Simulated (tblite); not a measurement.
Run report: C3H10AlNO, geometry relaxation

C3H10AlNO, computed with GFN2-xTB geometry optimisation, gas phase (tblite 0.8.0).

It belongs to a series of runs on one base structure; here: Ga replaced by Al.

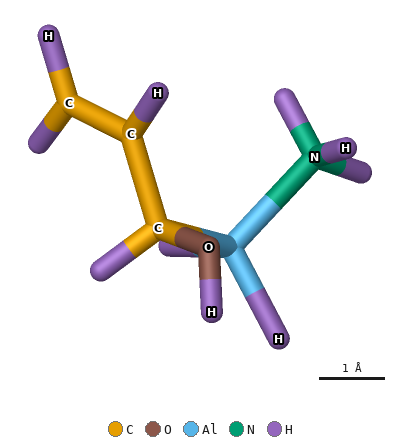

Fig. 1: The starting structure (stick view, seen at a tilt). Sticks mark near contacts.

Input
```
{"job": {"kind": "relax", "xc": "GFN2-xTB", "basis": "xTB"}, "charge": 0, "multiplicity": 1}
C      1.923300     1.290100    -0.233400
C      1.160200     0.440800    -0.943300
C      0.715200    -0.876000    -0.349100
O      0.196300    -1.671300    -1.388300
Al    -0.732900    -0.566800     1.027400
N     -2.031900     0.651200     0.316800
H      2.204600     1.077000     0.787200
H      2.249400     2.227800    -0.680200
H      0.915700     0.678900    -1.959800
H      1.567300    -1.380000     0.138000
H      0.155100    -2.606400    -1.024700
H     -0.082900     0.051800     2.340100
H     -1.444200    -1.951500     1.379500
H     -2.297000     0.360200    -0.648100
H     -2.878300     0.666800     0.930600
H     -1.627400     1.616200     0.295800
```

The first line tells a small driver script what to run in tblite; the rest is the geometry in Å.

Command:
```bash
OMP_NUM_THREADS=1 python <driver script> task.json out
```

The program's output
```
step      E/eV     max force
  0    -530.91505    2.656
  1    -531.12763    1.600
  2    -531.19644    1.024
  3    -531.25266    0.678
  4    -531.27723    0.435
  5    -531.29393    0.324
  6    -531.30272    0.261
  7    -531.31251    0.260
  8    -531.31944    0.216
  9    -531.32596    0.201
 10    -531.33306    0.225
 11    -531.34154    0.212
 12    -531.34988    0.301
 13    -531.35740    0.346
 14    -531.36442    0.297
 15    -531.37158    0.207
 16    -531.37824    0.217
 17    -531.38365    0.168
 18    -531.38778    0.182
 19    -531.39174    0.152
 20    -531.39794    0.291
 21    -531.40931    0.466
 22    -531.42671    0.561
 23    -531.44808    0.479
 24    -531.47553    0.410
 25    -531.49462    0.366
 26    -531.50338    0.528
 27    -531.51561    0.413
 28    -531.52332    0.217
 29    -531.53015    0.164
 30    -531.53446    0.181
 31    -531.53943    0.171
 32    -531.54353    0.161
 33    -531.54762    0.161
 34    -531.55141    0.182
 35    -531.55428    0.145
 36    -531.55622    0.105
 37    -531.55781    0.124
 38    -531.55956    0.138
 39    -531.56142    0.131
 40    -531.56305    0.119
 41    -531.56435    0.092
 42    -531.56564    0.097
 43    -531.56700    0.108
 44    -531.56863    0.143
 45    -531.57047    0.139
 46    -531.57264    0.132
 47    -531.57489    0.117
 48    -531.57749    0.175
 49    -531.58016    0.231
 50    -531.58328    0.242
 51    -531.58530    0.262
 52    -531.58864    0.163
 53    -531.59161    0.162
 54    -531.59500    0.198
 55    -531.59952    0.241
 56    -531.60441    0.188
 57    -531.60735    0.561
 58    -531.61236    0.188
 59    -531.61591    0.202
 60    -531.62087    0.354
 61    -531.62364    0.273
 62    -531.62869    0.264
 63    -531.63416    0.225
 64    -531.63121    0.834
 65    -531.64292    0.231
 66    -531.64863    0.221
 67    -531.60487    2.164
 68    -531.66591    0.354
 69    -531.67306    0.196
 70    -531.61588    2.152
 71    -531.68005    0.103
 72    -531.68392    0.088
 73    -531.68492    0.894
 74    -531.69196    0.196
 75    -531.69472    0.185
 76    -531.70700    0.334
 77    -531.71195    0.156
 78    -531.71619    0.283
 79    -531.72194    0.355
 80    -531.72995    0.419
 81    -531.73688    0.360
 82    -531.74275    0.265
 83    -531.74703    0.179
 84    -531.74995    0.134
 85    -531.75227    0.142
 86    -531.75487    0.149
 87    -531.75845    0.210
 88    -531.76218    0.182
 89    -531.76600    0.158
 90    -531.76867    0.157
 91    -531.77088    0.141
 92    -531.77378    0.164
 93    -531.77674    0.112
 94    -531.77846    0.099
 95    -531.77950    0.098
 96    -531.78072    0.110
 97    -531.78270    0.136
 98    -531.78461    0.130
 99    -531.78638    0.118
100    -531.78856    0.153
101    -531.79187    0.184
102    -531.79686    0.231
103    -531.80273    0.205
104    -531.80753    0.195
105    -531.81040    0.167
106    -531.81228    0.113
107    -531.81324    0.107
108    -531.81424    0.086
109    -531.81556    0.102
110    -531.81713    0.108
111    -531.81917    0.120
112    -531.82148    0.135
113    -531.82330    0.120
114    -531.82459    0.103
115    -531.82558    0.082
116    -531.82658    0.073
117    -531.82730    0.090
118    -531.82859    0.086
119    -531.83192    0.169
120    -531.83406    0.161
121    -531.83650    0.116
122    -531.83825    0.200
123    -531.83989    0.119
124    -531.84209    0.092
125    -531.84352    0.095
126    -531.84548    0.118
127    -531.84729    0.116
128    -531.84885    0.112
129    -531.85052    0.080
130    -531.85257    0.091
131    -531.85526    0.121
132    -531.85738    0.121
133    -531.85867    0.160
134    -531.86134    0.124
135    -531.86388    0.110
136    -531.86769    0.150
137    -531.87088    0.172
138    -531.87447    0.164
139    -531.87828    0.175
140    -531.88296    0.181
141    -531.89061    0.280
142    -531.89697    0.251
143    -531.90269    0.206
144    -531.90750    0.201
145    -531.91132    0.151
146    -531.91485    0.157
147    -531.91924    0.223
148    -531.92587    0.272
149    -531.93376    0.238
150    -531.94481    0.344
151    -531.95947    0.409
152    -531.97388    0.412
153    -531.98506    0.452
154    -531.99435    0.323
155    -532.00063    0.222
156    -532.00424    0.180
157    -532.00825    0.178
158    -532.01040    0.188
159    -532.01206    0.164
160    -532.01408    0.169
161    -532.01598    0.146
162    -532.01797    0.172
163    -532.02008    0.189
164    -532.02250    0.110
165    -532.02450    0.097
166    -532.02531    0.116
167    -532.02619    0.094
168    -532.02696    0.096
169    -532.02800    0.102
170    -532.02887    0.078
171    -532.03003    0.105
172    -532.03102    0.059
173    -532.03150    0.030
174    -532.03181    0.045
175    -532.03215    0.051
176    -532.03260    0.051
177    -532.03300    0.046
178    -532.03337    0.047
179    -532.03369    0.038
180    -532.03403    0.048
181    -532.03456    0.067
182    -532.03546    0.097
183    -532.03701    0.135
184    -532.03924    0.153
185    -532.04156    0.127
186    -532.04287    0.178
187    -532.04413    0.168
188    -532.04523    0.065
189    -532.04586    0.076
190    -532.04714    0.103
191    -532.04803    0.105
192    -532.04903    0.091
193    -532.05017    0.078
194    -532.05158    0.083
195    -532.05276    0.112
196    -532.04932    0.377
197    -532.05395    0.063
198    -532.05423    0.041
199    -532.05476    0.049
200    -532.05503    0.053
201    -532.05543    0.054
202    -532.05572    0.054
203    -532.05613    0.064
204    -532.05663    0.083
205    -532.05719    0.080
206    -532.05766    0.053
207    -532.05791    0.028
208    -532.05800    0.044
209    -532.05805    0.020
210    -532.05811    0.020
211    -532.05825    0.029
212    -532.05834    0.025
213    -532.05846    0.023
214    -532.05856    0.021
215    -532.05869    0.023
216    -532.05882    0.020
217    -532.05893    0.021
218    -532.05901    0.021
219    -532.05908    0.020
220    -532.05914    0.023
221    -532.05919    0.014
222    -532.05923    0.020
223    -532.05926    0.022
224    -532.05929    0.020
225    -532.05933    0.015
226    -532.05938    0.016
227    -532.05943    0.018
228    -532.05949    0.022
229    -532.05954    0.018
230    -532.05957    0.011
231    -532.05959    0.007
```

Trajectory as extended XYZ (Å, eV, eV/Å), 7 of the 232 frames kept, from step=0 to step=231
```
16
Properties=species:S:1:pos:R:3:forces:R:3 step=0 energy=-530.91505
C     1.9233    1.2901   -0.2334   -0.4660  -0.0430  -0.7010
C     1.1602    0.4408   -0.9433    1.0470  -0.2420   1.4630
C     0.7152   -0.8760   -0.3491    0.2400   1.7760   0.1270
O     0.1963   -1.6713   -1.3883   -0.5090  -2.5880  -0.3090
Al   -0.7329   -0.5668    1.0274    1.1760  -1.3340   1.4240
N    -2.0319    0.6512    0.3168   -0.8890   0.9150  -0.2340
H     2.2046    1.0770    0.7872    0.0170   0.0360  -0.1680
H     2.2494    2.2278   -0.6802   -0.0770  -0.2290   0.3200
H     0.9157    0.6789   -1.9598   -0.2890  -0.1670  -0.2370
H     1.5673   -1.3800    0.1380    0.1350   0.1490  -0.2050
H     0.1551   -2.6064   -1.0247   -0.1000   1.4800  -0.6790
H    -0.0829    0.0518    2.3401   -0.3370   0.3040  -0.3010
H    -1.4442   -1.9515    1.3795   -0.2450   0.3270  -0.3630
H    -2.2970    0.3602   -0.6481    0.0770   0.3290   0.6350
H    -2.8783    0.6668    0.9306    0.6050   0.0410  -0.6620
H    -1.6274    1.6162    0.2958   -0.3850  -0.7560  -0.1120
16
Properties=species:S:1:pos:R:3:forces:R:3 step=38 energy=-531.55956
C     1.9430    1.3778   -0.2246    0.0260   0.0360   0.0000
C     1.2017    0.4522   -0.8133   -0.0020   0.0100   0.0050
C     0.8988   -0.8645   -0.2140   -0.0410  -0.0440   0.0800
O    -0.2277   -1.4548   -0.9790   -0.0130  -0.0360   0.0050
Al   -0.6092   -0.7780    1.1359    0.0000  -0.0120   0.0310
N    -1.8768    0.5557    0.1994   -0.0100  -0.0170   0.0040
H     2.3876    1.1980    0.7367    0.0440  -0.0250   0.0750
H     2.1338    2.3335   -0.6746    0.0440   0.1000  -0.0840
H     0.7408    0.6383   -1.7755   -0.0500   0.0760  -0.0710
H     1.7756   -1.5154   -0.2987   -0.0420  -0.0470  -0.0010
H    -0.1494   -2.4079   -0.9105    0.0260  -0.0270  -0.0410
H    -0.3639    0.1422    2.3690   -0.0290  -0.0020   0.0040
H    -1.5401   -2.0269    1.2585    0.0190   0.0170   0.0000
H    -2.1419    0.2606   -0.7381    0.0070   0.0100   0.0220
H    -2.7144    0.6122    0.7731    0.0000   0.0250  -0.0400
H    -1.4655    1.4859    0.1443    0.0210  -0.0630   0.0090
16
Properties=species:S:1:pos:R:3:forces:R:3 step=77 energy=-531.71195
C     2.1481    1.3413   -0.4786    0.0180  -0.0050  -0.0100
C     1.1765    0.4793   -0.7531   -0.0370   0.0760   0.0340
C     0.8528   -0.7135    0.0387    0.0070   0.0280  -0.0300
O    -0.1798   -1.5446   -0.5872    0.0270   0.0900   0.1240
Al   -0.8221   -0.9477    1.2212   -0.0030  -0.0430  -0.0540
N    -1.9574    0.5120    0.1853   -0.0280   0.0350  -0.0310
H     2.8242    1.1714    0.3397    0.0270   0.0280   0.0320
H     2.2748    2.2508   -1.0389    0.0810  -0.0160  -0.0510
H     0.5133    0.6989   -1.5867   -0.0930  -0.0380   0.0060
H     1.7528   -1.3146    0.2189   -0.0500  -0.0100  -0.0210
H     0.0521   -1.8792   -1.4581    0.1010  -0.0460  -0.0210
H    -0.8342   -0.1133    2.5387    0.0320   0.0070  -0.0520
H    -1.5094   -2.3316    1.3115   -0.1190   0.0420  -0.0150
H    -2.2351    0.2580   -0.7599   -0.0290   0.0120   0.0110
H    -2.7763    0.8613    0.6766    0.0640  -0.0880   0.0400
H    -1.2881    1.2803    0.1203    0.0020  -0.0720   0.0390
16
Properties=species:S:1:pos:R:3:forces:R:3 step=116 energy=-531.82658
C     2.3255    1.2780   -0.7617   -0.0160  -0.0080  -0.0190
C     1.2089    0.5556   -0.7559    0.0350  -0.0270   0.0040
C     0.8756   -0.4915    0.2103    0.0020  -0.0290   0.0210
O     0.1273   -1.6102   -0.4059   -0.0470  -0.0010   0.0290
Al   -0.9800   -1.0378    1.0033    0.0160   0.0070   0.0150
N    -2.0736    0.5780    0.3048   -0.0020   0.0100   0.0160
H     3.1231    1.1035   -0.0575   -0.0700  -0.0200   0.0010
H     2.4730    2.0896   -1.4537   -0.0040   0.0250   0.0040
H     0.4330    0.7747   -1.4869    0.0090  -0.0380  -0.0110
H     1.7851   -0.8969    0.6719   -0.0320   0.0270  -0.0180
H     0.5694   -2.0322   -1.1490    0.0400   0.0500  -0.0020
H    -0.9806   -0.7131    2.5203    0.0340  -0.0270   0.0290
H    -2.0166   -2.1476    0.6045    0.0060   0.0550  -0.0310
H    -2.5703    0.4479   -0.5724    0.0110   0.0100   0.0000
H    -2.7588    0.6620    1.0486   -0.0080  -0.0180  -0.0220
H    -1.5486    1.4490    0.2680    0.0240  -0.0170  -0.0160
16
Properties=species:S:1:pos:R:3:forces:R:3 step=154 energy=-531.99435
C     2.1320    1.3095   -0.9766    0.1080   0.0150   0.1490
C     1.2717    0.2951   -0.9739    0.1050   0.0010  -0.0960
C     0.8090   -0.4069    0.2261    0.0190  -0.0760  -0.1830
O     0.4478   -1.8379   -0.0781    0.2020  -0.0360  -0.0700
Al   -1.0885   -1.0925    0.5894   -0.2640   0.1850  -0.0130
N    -2.0541    0.8070    0.7742    0.0840   0.2490  -0.0510
H     2.5963    1.6699   -0.0616   -0.1520  -0.1310  -0.2470
H     2.4054    1.8259   -1.8815   -0.0560   0.0260   0.0290
H     0.8236   -0.0325   -1.9125    0.0490   0.0630   0.1630
H     1.5921   -0.4162    0.9904   -0.0320  -0.0050   0.0260
H     1.1517   -2.3454   -0.5024   -0.0650   0.1180   0.1290
H    -1.2542   -1.6090    2.0367   -0.0240  -0.0640   0.0820
H    -2.1066   -1.5223   -0.5300    0.0350   0.0200   0.0230
H    -2.4033    0.9877   -0.1674    0.0330  -0.0470   0.1580
H    -2.8476    0.7679    1.4063    0.0010  -0.1010  -0.0600
H    -1.4828    1.6088    1.0496   -0.0440  -0.2160  -0.0410
16
Properties=species:S:1:pos:R:3:forces:R:3 step=192 energy=-532.04903
C     2.1924    1.2399   -1.1307   -0.0320   0.0170  -0.0140
C     1.2994    0.2580   -1.0749    0.0240   0.0200  -0.0360
C     0.7631   -0.3218    0.1581   -0.0360   0.0460  -0.0370
O     0.4994   -1.7906    0.0115   -0.0590   0.0260   0.0640
Al   -1.1308   -1.0374    0.4688   -0.0360  -0.0320   0.0610
N    -2.0874    0.7687    0.9210   -0.0070   0.0060  -0.0420
H     2.6409    1.6514   -0.2403   -0.0120  -0.0200   0.0000
H     2.4760    1.6988   -2.0619    0.0220   0.0020  -0.0110
H     0.8580   -0.1195   -1.9926    0.0300  -0.0110   0.0610
H     1.4617   -0.1873    0.9910    0.0560  -0.0210   0.0020
H     1.2916   -2.2981   -0.1819    0.0350  -0.0520  -0.0550
H    -1.4117   -1.6730    1.8725    0.0130   0.0080  -0.0270
H    -2.0546   -1.3614   -0.7487    0.0300   0.0120  -0.0030
H    -2.2305    1.3314    0.0860    0.0180  -0.0040   0.0360
H    -2.9935    0.5260    1.3052   -0.0160  -0.0020  -0.0010
H    -1.5816    1.3239    1.6056   -0.0280   0.0040   0.0020
16
Properties=species:S:1:pos:R:3:forces:R:3 step=231 energy=-532.05959
C     2.1932    1.2306   -1.1683   -0.0070   0.0010  -0.0020
C     1.3187    0.2352   -1.0797    0.0020   0.0010   0.0000
C     0.7960   -0.3211    0.1713    0.0020  -0.0020   0.0000
O     0.4952   -1.7853    0.0368    0.0040  -0.0010   0.0010
Al   -1.1138   -0.9999    0.4926   -0.0010   0.0010   0.0010
N    -2.1013    0.7791    0.9614   -0.0020   0.0000  -0.0030
H     2.6308    1.6755   -0.2891    0.0040  -0.0020   0.0030
H     2.4796    1.6591   -2.1133   -0.0020   0.0000  -0.0010
H     0.8853   -0.1837   -1.9812   -0.0010   0.0030   0.0030
H     1.5253   -0.2064    0.9820   -0.0050  -0.0020  -0.0030
H     1.2563   -2.3093   -0.2313   -0.0030   0.0000   0.0040
H    -1.4314   -1.6712    1.8671    0.0050  -0.0010   0.0000
H    -2.0176   -1.2645   -0.7569    0.0020  -0.0020  -0.0030
H    -2.1069    1.4262    0.1776    0.0040   0.0020   0.0030
H    -3.0541    0.4771    1.1339    0.0000   0.0030   0.0000
H    -1.7631    1.2675    1.7858    0.0000  -0.0030  -0.0020
```

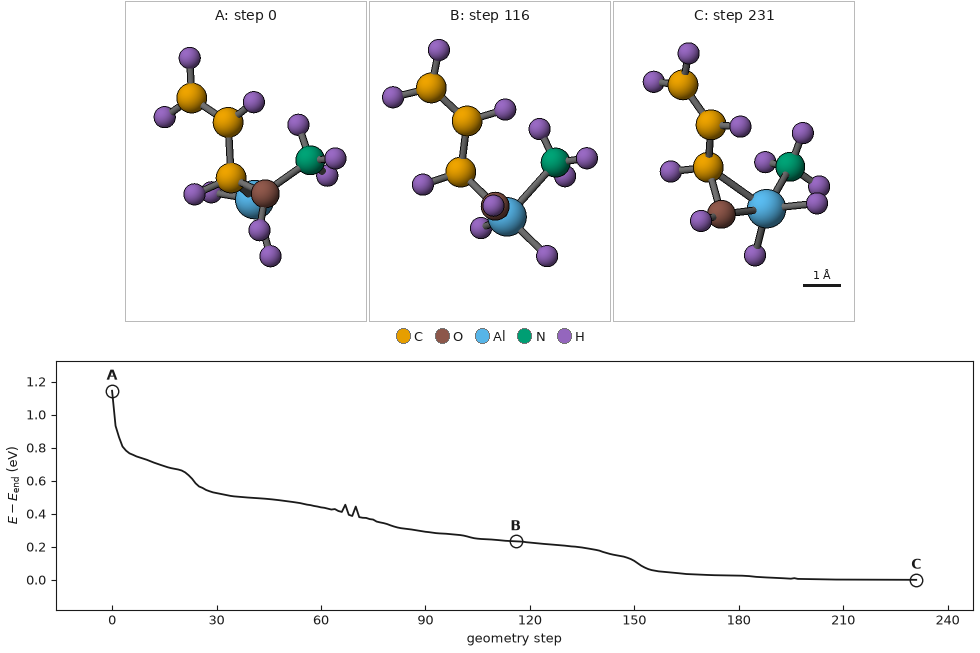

Fig. 2: Frames of the relaxation (ball-and-stick view, seen at a tilt) above the curves, on which the letters mark them (steps are counted from 0).

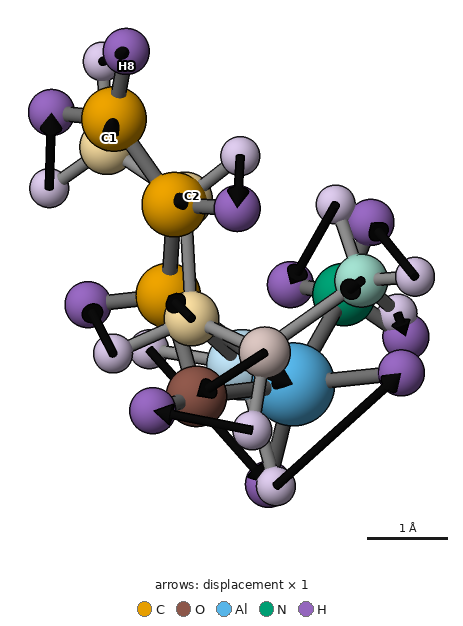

Fig. 3: Start (faint) and end (solid) with the displacements as black arrows, at true length (ball-and-stick view, seen at a tilt). The two geometries are laid on each other by the best rigid fit. The energy falls by 1.145 eV in 231 geometry steps. Largest force component: 2.6 eV/Å at the start, 0.007 eV/Å at the end. The atom that moves furthest after the best rigid fit is H13 (2.47 Å). By element the largest moves are H 2.47 Å, O 1.36 Å, Al 0.87 Å, C 0.85 Å, N 0.65 Å. Among the contacts that change: O4–Al5 2.814 → 1.848 Å, Al5–N6 1.917 → 2.088 Å, C3–O4 1.408 → 1.501 Å, C2–C3 1.512 → 1.465 Å. New bonds form: O4–Al5 (2.81 → 1.85 Å). Among the angles that change: O4–C3–Al5 109.0° → 60.3°, N6–Al5–H13 109.3° → 92.9°, C2–C3–Al5 110.2° → 126.2°. (Atoms are counted from 1 in the order of the input.)

Summary

- outcome: converged
- total energy: −532.0596 eV
- hardware: 1 CPU thread, shared host
- wall time: 1.4 s
- peak memory: 0.18 GiB

Hardware used: one thread of Arm Neoverse V1. The machine was shared with other jobs.
